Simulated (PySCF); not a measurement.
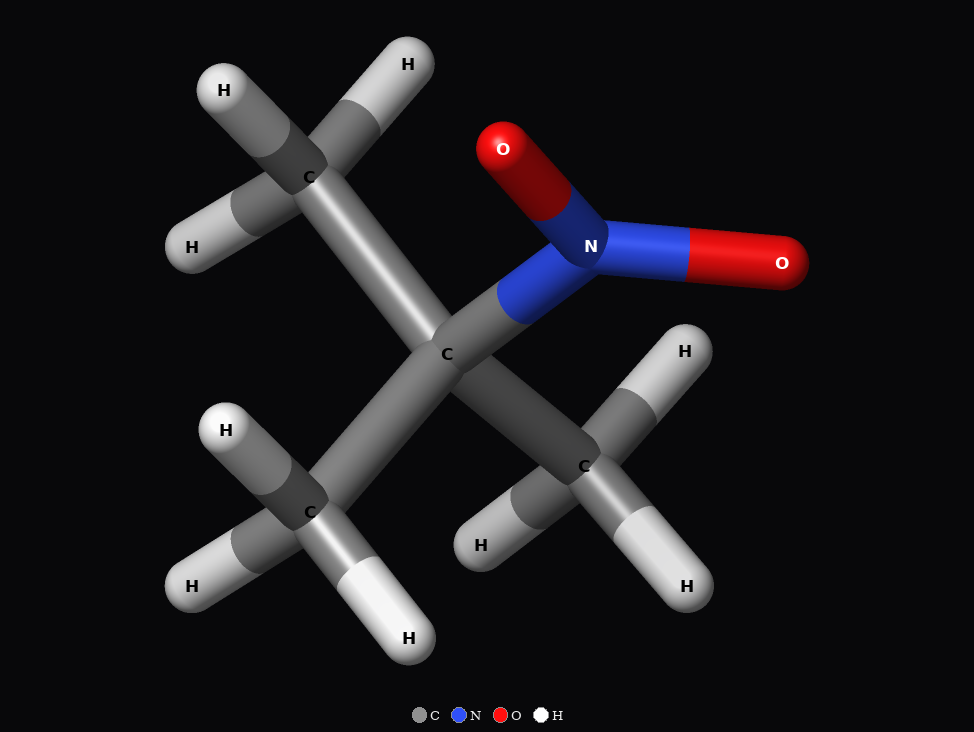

The geometry was computed by an optimisation with GFN2-xTB. No frequency run is at hand to confirm it as a minimum. Method: B3LYP/pcJ-1, gas phase (PySCF 2.14.0).

### What is the dipole moment?

3.70 D.

### Estimate the HOMO–LUMO gap.

6.31 eV.

### Estimate the HOMO energy (Kohn–Sham orbital).

−8.14 eV.

The B3LYP/pcJ-1 indirect spin-spin coupling run behind this (16 atoms in its input) took 79 s of wall time on one thread (processor not recorded).
